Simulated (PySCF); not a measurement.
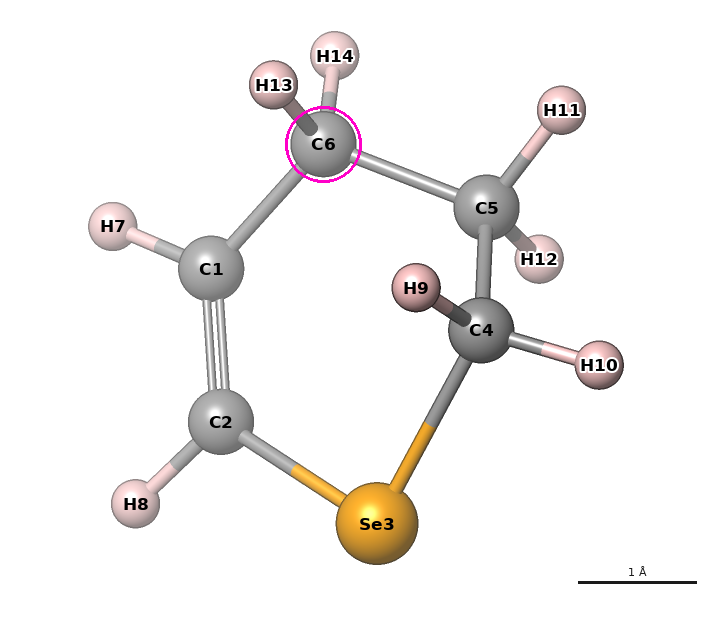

Orthographic view. Depth is shown by fading: the farther an atom, the more it takes the colour of the background. The geometry was computed by an optimisation with GFN2-xTB. No frequency run is at hand to confirm it as a minimum.

Q: Name the neighbours of the circled atom.

A: The circled atom is C6; it is bonded to C1, C5, H13, H14.

Q: Which atom is nearest the viewer?

A: H9, 2.0 Å in front of the mean position.

Q: What is the shortest path along bonds from the circled atom to H10?

A: C6–C5–C4–H10, 3 bonds; through space the two are 3.48 Å apart.

Q: Of C6 and H13, which is nearer the viewer?

A: H13; the bond to C6 points away from the viewer, so it looks shorter than its 1.10 Å.

Cost: the calculation behind this (14 atoms in its input) took 61 s of wall time on one thread (processor not recorded).
